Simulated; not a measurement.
# Single-point calculation of FeF3

System: FeF3 (Pm-3m, 4 atoms in the cell).
Method: DFT PBE, scalar-relativistic, plane waves, PAW, spin-polarised.

The structure was built on a prototype by a generator; it need not be a known phase. Figures and captions count atoms from 1; the log counts them from 0 in places.

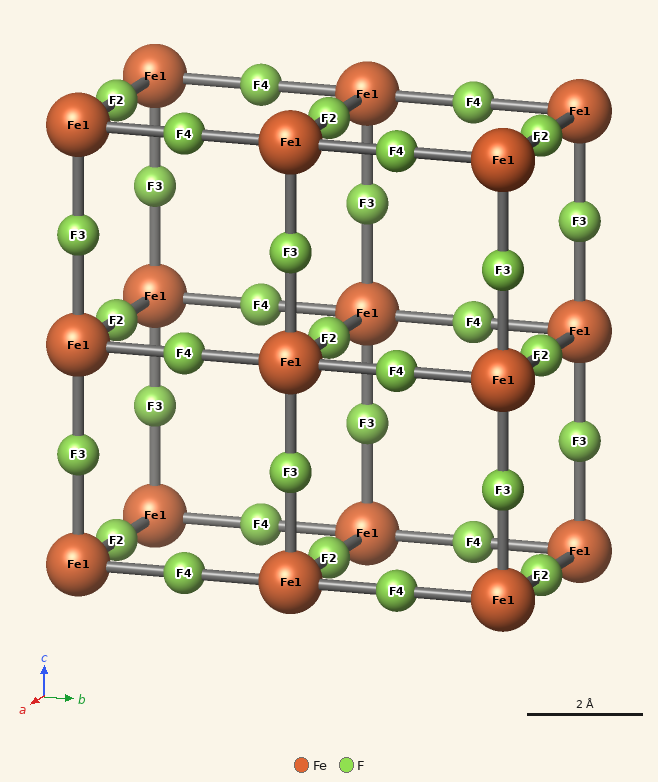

*The structure as given in the input (ball-and-stick view of the cell of the calculation, repeated 1 × 2 × 2, seen slightly off an axis; atoms are numbered from 1 in the order of the input). An atom can appear more than once, as a periodic image.*

**Key numbers**

```tsv
quantity	value
outcome	converged
space group (tolerance 0.01 Å)	Pm-3m (221)
electrons treated	37
free energy	−6905.7264 eV
Fermi energy	1.980 eV
gap on the k-point mesh	0.14 eV
net moment of the cell	5.00 μB
integrated absolute moment	5.01 μB
pressure	−2.29 GPa
largest force (length of the vector)	under 0.001 eV/Å
hardware	2 threads of Arm Neoverse V2, 24 GiB of memory available, shared host
wall time	5.7 s (CPU time 11 s)
peak memory	0.38 GiB
```

**Remarks**

Semilocal DFT without U tends to delocalise the d electrons of such compounds and to underestimate the gap.

**Input file**
```yaml
crystal:
  lattice:
    - [3.95, 0.0, 0.0]
    - [0.0, 3.95, 0.0]
    - [0.0, 0.0, 3.95]
  atoms:
    - { symbol: Fe, position: [0.0, 0.0, 0.0], spin: 5.0 }
    - { symbol: F, position: [0.5, 0.0, 0.0] }
    - { symbol: F, position: [0.0, 0.0, 0.5] }
    - { symbol: F, position: [0.0, 0.5, 0.0] }
basis:
  ecutwfc: 420
  ecutrho_ratio: 4
kpoints:
  mp_grid: { grid: [8, 8, 8] }
hamiltonian:
  xc: pbe
scf:
  occupations: { method: gaussian, width: 0.05 }
output:
  forces: true
  stress: true
  eigenvalues: true
  populations: true
magnetization:
  spin_polarized: true
```

Command:
```bash
dft run input.yaml --threads 2 --pin off --max-ram 2662MiB --backend cpu --events-out ev --progress --plain --runs-dir out
```

**The program's output**
```
Warning: where an SCF of this run starts from atoms to list the orders of its open shells, Fe (site 0, from 0) starts with 4.00 μB on its 3d shell, in the place of the 5.00 μB that the deck gives it: its open shells can hold no more by Hund's first rule. To start from spheres of the given moment, type scf.initial_density.shell_occupations: []
Engine: dft, aarch64-unknown-linux-gnu
Pseudopotentials: kind: paw
Pseudopotential: Fe, paw, valence charge 16, recommended cutoff 420 eV (normal), Fe.paw
Pseudopotential: F, paw, valence charge 7, recommended cutoff 420 eV (normal), F.paw
Functional definition: PBE
  parameter kappa = 0.804
  parameter beta = 0.06672455060314922
  exchange = pbe_x(kappa = kappa, mu = beta*pi^2/3)
  correlation = pbe_c(beta = beta)
Crystal: 4 atoms, lattice volume = 61.630 Å³
Basis set: ecut = 420 eV, 1213 PW (Γ), exchange–correlation on 54×54×54 points (8 copies of the dense FFT grid, shifted against one another)
Bands: 26, of which v1, the nominal top of the filled ones, is band 19 counted from 1 (18 counted from 0)
Symmetry: 48 space group operations
Space group: Pm-3m (ITA 221), of the structure as read, at distance tolerance 4.0e-5 Å
Magnetic group: BNS 221.92 (UNI 1594), of the structure as read, at distance tolerance 4.0e-5 Å
k-points: 35 of 512
Non-local potential: Fe, projectors of the file, l = 0: 3, l = 1: 2, l = 2: 3, l = 3: 1
Non-local potential: F, projectors of the file, l = 0: 2, l = 1: 2, l = 2: 1
PAW form: soft (Blöchl's): semilocal exchange-correlation on the pseudo side does not see the compensation charge
PAW one-centre angular grid: Fe, 590 points (default); XC on 64 Gauss nodes
PAW one-centre angular grid: F, 110 points (default); XC on 64 Gauss nodes
Initial density: superposition of atomic densities (chi_scale 0.1, normalization cell, long waves kept (reshape's long-wave potential 0.06 eV rms))
Starting moments: Σ|m| = 5 μB on 1 of 4 sites
Initial wavefunctions: pseudopotential atomic-orbital guess
Functional: x = pbe(κ = 0.804, μ = 0.2195149727645171), c = pbe(β = 0.06672455060314922)
SCF iter   1: F=—  HF=-6908.796544 eV  |F-HF|=—  |Δ(HF+E_count)|=         —  Δρ=2.03e-1 (↑8.63e-2 ↓2.03e-1)  dr2=4.43e1  dr2_m=2.38e0  M=3.316 μB ∫|m|=3.317 μB  β_m=0.30  ethr=3.10e-3  ⟨swp⟩=6.0  Hψ=8283  notcnv=0
Mixer restart at iter 1: flushing history
preconditioner: auto → none  [metal: Δε(μ)=0.009 eV  Ē_g=14.653 eV  σ=0.050 eV  W_gap=0.11  n_scr=18 (ndim 8)  ℏωp=25.5 eV  f_vac=0.273  D(μ)=6.84/eV (n_scr^D=80)  sad-step TF]
SCF iter   2: F=—  HF=-6905.701499 eV  |F-HF|=—  |Δ(HF+E_count)|=    3.10e0  Δρ=4.08e-2 (↑4.08e-2 ↓2.77e-2)  dr2=1.31e0  dr2_m=4.01e-1  M=4.249 μB ∫|m|=4.250 μB  β_m=0.30  ethr=3.10e-3  ⟨swp⟩=3.7  Hψ=4592  notcnv=0  defer=170
preconditioner: auto → Resta (q_TF=auto, 2.506 Å⁻¹)  ε∞=3.6  [insulator: Δε(μ)=0.152 eV  Ē_g=15.748 eV  σ=0.050 eV  W_gap=0.67  n_scr=18 (ndim 8)  ℏωp=25.5 eV  f_vac=0.264  D(μ)=1.87/eV (n_scr^D=18)  ε∞_Penn≈3.6]
spin=Collinear: Resta preconditioning applied to the charge; magnetization (m = ρ↑ − ρ↓) channel mixes plain (no charge-response kernel on spin).
SCF iter   3: F=—  HF=-6905.462552 eV  |F-HF|=—  |Δ(HF+E_count)|=         —  Δρ=3.73e-2 (↑3.73e-2 ↓3.72e-2)  dr2=4.26e-1  dr2_m=6.42e-1  M=4.566 μB ∫|m|=4.567 μB  β_m=0.30  ethr=3.10e-3  ⟨swp⟩=2.0  Hψ=2600  notcnv=0  defer=169
Mixer restart at iter 3: flushing history
SCF iter   4: F=—  HF=-6905.463327 eV  |F-HF|=—  |Δ(HF+E_count)|=   7.75e-4  Δρ=3.32e-2 (↑2.96e-2 ↓3.32e-2)  dr2=2.06e-1  dr2_m=4.86e-1  M=4.661 μB ∫|m|=4.664 μB  β_m=0.54  ethr=1.15e-3  ⟨swp⟩=2.2  Hψ=2758  notcnv=0  defer=202
SCF iter   5: F=—  HF=-6905.713694 eV  |F-HF|=—  |Δ(HF+E_count)|=         —  Δρ=1.42e-2 (↑1.05e-2 ↓1.42e-2)  dr2=2.02e-2  dr2_m=8.12e-2  M=4.978 μB ∫|m|=4.985 μB  β_m=0.65  ethr=5.56e-4  ⟨swp⟩=2.8  Hψ=3572  notcnv=0  defer=202
Mixer restart at iter 5: flushing history
SCF iter   6: F=—  HF=-6905.723954 eV  |F-HF|=—  |Δ(HF+E_count)|=   1.03e-2  Δρ=6.96e-3 (↑5.01e-3 ↓6.96e-3)  dr2=8.25e-3  dr2_m=1.88e-2  M=4.995 μB ∫|m|=5.003 μB  β_m=0.83  ethr=5.45e-5  ⟨swp⟩=1.6  Hψ=2498  notcnv=0  defer=203
SCF iter   7: F=—  HF=-6905.725362 eV  |F-HF|=—  |Δ(HF+E_count)|=   1.41e-3  Δρ=1.79e-3 (↑1.00e-3 ↓1.79e-3)  dr2=2.06e-3  dr2_m=3.01e-4  M=4.999 μB ∫|m|=5.007 μB  β_m=0.74  ethr=2.23e-5  ⟨swp⟩=2.3  Hψ=3187  notcnv=0  defer=203
SCF iter   8: F=—  HF=-6905.725794 eV  |F-HF|=—  |Δ(HF+E_count)|=   4.32e-4  Δρ=3.74e-4 (↑2.73e-4 ↓3.74e-4)  dr2=6.24e-5  dr2_m=3.97e-5  M=4.999 μB ∫|m|=5.007 μB  β_m=0.84  ethr=5.57e-6  ⟨swp⟩=2.3  Hψ=2949  notcnv=0  defer=203
SCF iter   9: F=—  HF=-6905.726403 eV  |F-HF|=—  |Δ(HF+E_count)|=   6.09e-4  Δρ=1.85e-4 (↑1.85e-4 ↓1.03e-4)  dr2=3.10e-5  dr2_m=4.52e-6  M=4.998 μB ∫|m|=5.007 μB  β_m=0.90  ethr=1.69e-7  ⟨swp⟩=2.1  Hψ=3052  notcnv=0  defer=203
SCF iter  10: F=—  HF=-6905.726388 eV  |F-HF|=—  |Δ(HF+E_count)|=   1.50e-5  Δρ=7.05e-5 (↑6.95e-5 ↓7.05e-5)  dr2=6.15e-6  dr2_m=8.12e-8  M=4.998 μB ∫|m|=5.007 μB  β_m=0.81  ethr=8.37e-8  ⟨swp⟩=2.0  Hψ=3116  notcnv=0  defer=203
SCF iter  11: F=—  HF=-6905.726382 eV  |F-HF|=—  |Δ(HF+E_count)|=   6.42e-6  Δρ=2.59e-5 (↑2.59e-5 ↓1.34e-5)  dr2=4.07e-7  dr2_m=1.38e-7  M=4.998 μB ∫|m|=5.007 μB  β_m=0.90  ethr=1.66e-8  ⟨swp⟩=2.5  Hψ=3055  notcnv=0  defer=203
SCF iter  12: F=—  HF=-6905.726381 eV  |F-HF|=—  |Δ(HF+E_count)|=   7.97e-7  Δρ=1.13e-5 (↑5.51e-6 ↓1.13e-5)  dr2=5.69e-8  dr2_m=2.96e-8  M=4.998 μB ∫|m|=5.007 μB  β_m=0.91  ethr=1.10e-9  ⟨swp⟩=2.3  Hψ=2489  notcnv=0  defer=203
SCF iter  13: F=-6905.726381 eV  HF=-6905.726381 eV  |F-HF|=1.48e-9  |Δ(HF+E_count)|=   8.95e-8  Δρ=1.56e-6 (↑6.57e-7 ↓1.56e-6)  dr2=2.46e-9  dr2_m=1.87e-10  M=4.998 μB ∫|m|=5.007 μB  ethr=1.54e-10  ⟨swp⟩=7.7  Hψ=8321  notcnv=0
SCF 1 converged in 13 iterations: F = -6905.726381 eV  dr2 = 2.46e-9
  greatest PAW one-centre occupation: 1.003 electrons in one spin orbital (limit 2), on the Fe atom at site 0 (counted from 0), in its partial waves of l = 1
```

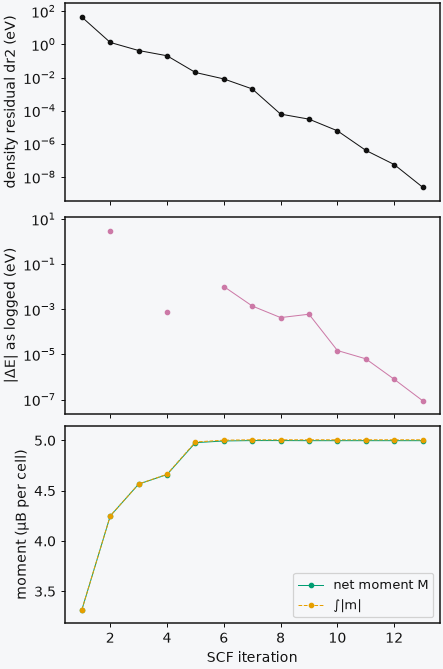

*Convergence of the self-consistent field: density residual dr2, size of the energy change and magnetic moment against the SCF iteration.*

The residual falls at every step. The net moment goes from 3.3 to 5.0 μB per cell.

```
SCF converged after 13 iterations
Magnetization: 4.9984 μB (20.9992 up, 16.0008 down)
Absolute magnetization: 5.0066 μB (∫|ρ↑−ρ↓|, with the PAW one-centre terms)
Spin contamination: 0.0029 ħ² per cell (⟨S²⟩ above its minimum at these occupations)
Per-site moments (μB) at R_I (Å): [(3.9855299492409544, 0.8146875000000001), (0.21253108112275898, 0.8146875000000001), (0.21253108112275843, 0.8146875000000001), (0.21253108112275879, 0.8146875000000001)]
Free energy (F): -6905.726381 eV
Harris-Foulkes:  -6905.726381 eV  (|F-HF|=1.48e-9)
Internal energy: -6905.726244 eV  (E = F + TS)
E sigma→0 (E₀):  -6905.726312 eV
Entropy (-TS):   -0.000137 eV (-0.034 meV/atom)
Fermi energy:    1.980175 eV
--- Per-component energies (eV) ---
  E_band       = -654.755524
  E_kinetic    = 946.075485
  E_local      = -5829.679008  (includes V_loc(G=0)·N_el)
  E_nonlocal   = 447.468583
  E_hartree    = 2362.705828
  E_xc         = -350.701058
  E_vxc        = -449.708665  (∫ρ·V_xc dr)
  E_paw        = -1967.755468  (= ΣΔE_a)
  E_vpaw       = -494.328641  (= ΣTr[D̂ρ^β])
  E_aug_tail   = 0.007075  (compensation charges beyond the density's cutoff)
  E_ewald      = -2513.847680
  E_smearing   = -0.000137  (= −TS)
  E_closure    = 0.000000  (closes the sum)
  Σ components = -6905.726381   (vs F -6905.726381, Δ=0.00e0)
--- Forces (eV/Å), atoms counted from 1 ---
  atom   1  Fe    -0.00000000     0.00000000    -0.00000000
  atom   2  F      0.00000000    -0.00000000     0.00000000
  atom   3  F      0.00000000     0.00000000    -0.00000000
  atom   4  F      0.00000000    -0.00000000     0.00000000
  max |Σ_I F_I| component: 3.18e-29 eV/Å
--- Stress (GPa, compression-positive) ---
       -2.293840       0.000000       0.000000
        0.000000      -2.293840       0.000000
        0.000000       0.000000      -2.293840
  P = ⅓ Tr σ = -2.2938 GPa (-22.938 kbar)
--- Band table (eV; the first three rows and the last of 70) ---
  k-point 0 ↑: bands = ["-89.4020", "-55.3556", "-55.3556", "-55.3556", "-20.8783", "-20.2366", "-20.2366", "-3.3654", "-3.3654", "-3.3654", "-2.4434", "-2.4434", "-2.4434", "-1.7986", "-1.7986", "-0.9466", "-0.9466", "-0.9466", "-0.9290", "-0.9290", "-0.9290", "6.7561", "12.1200", "16.4074", "16.4074", "16.4074"]
  k-point 1 ↑: bands = ["-89.4020", "-55.3559", "-55.3556", "-55.3556", "-20.8507", "-20.2429", "-20.2358", "-3.8010", "-3.3536", "-3.3536", "-2.5427", "-2.5427", "-2.4428", "-1.7984", "-1.6583", "-0.9469", "-0.9378", "-0.9378", "-0.8285", "-0.8285", "-0.7324", "7.0152", "12.1692", "15.2741", "16.4284", "16.4284"]
  k-point 2 ↑: bands = ["-89.4020", "-55.3564", "-55.3556", "-55.3556", "-20.7804", "-20.2616", "-20.2338", "-4.5195", "-3.3161", "-3.3161", "-2.7544", "-2.7544", "-2.4414", "-1.7980", "-1.6389", "-0.9888", "-0.9337", "-0.9337", "-0.6060", "-0.6060", "-0.2319", "7.7345", "12.0318", "14.6062", "16.5001", "16.5001"]
  k-point 34 ↓: bands = ["-84.2861", "-50.3657", "-50.3657", "-50.3657", "-19.8838", "-19.8838", "-19.8838", "-4.6803", "-3.4400", "-3.4400", "-2.4630", "-2.4630", "-2.4630", "0.0129", "0.0129", "0.0129", "3.1394", "3.1394", "3.1394", "5.2159", "5.2159", "12.2162", "13.7979", "13.7979", "13.7979", "15.2915"]
--- Löwdin populations: 4 sites ---
  site symbol       q [e]    m [muB]
     0     Fe     14.1923     4.1404
     1      F      7.5597     0.2737
     2      F      7.5597     0.2737
     3      F      7.5597     0.2737
  spilling = 0.003474 (of n_electrons = 37.000000)
```

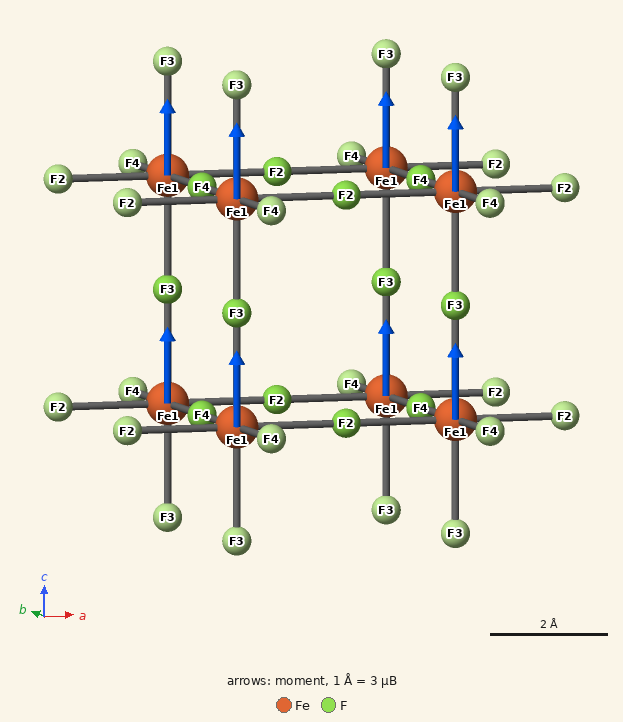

*Magnetic moments of the sites as blue arrows (ball-and-stick view of the cell of the calculation, seen slightly off an axis; neighbours outside the cell are drawn fainter; atoms are numbered from 1 in the order of the input); small moments hardly show. The run is collinear, so the axis drawn is arbitrary.*

Site moments: Fe1 (3.99 μB); all 3 F atoms (0.21 μB). They are counted near the atoms and needn't add up to the moment of the cell.

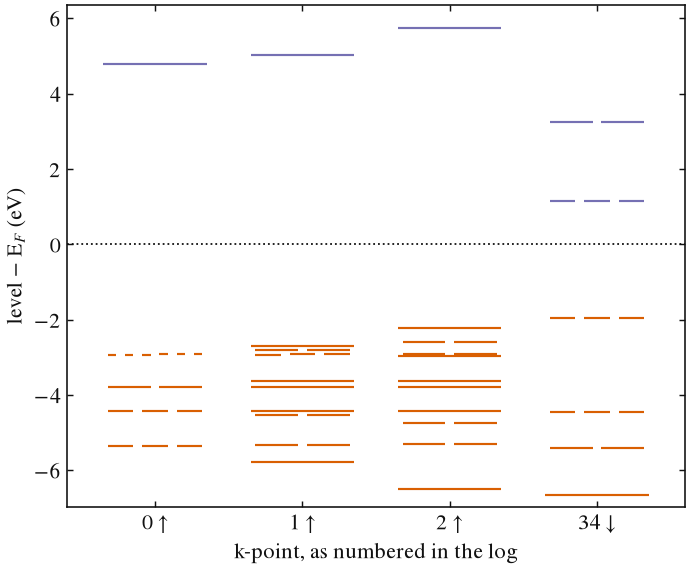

*Kohn–Sham levels near the Fermi level (dotted) at the few k-points that the log prints; levels within 0.02 eV of each other stand side by side.*

Among these points the highest filled and lowest empty levels are 3.13 eV apart; the gap on the full mesh, 0.14 eV, has an edge at a point that isn't printed.
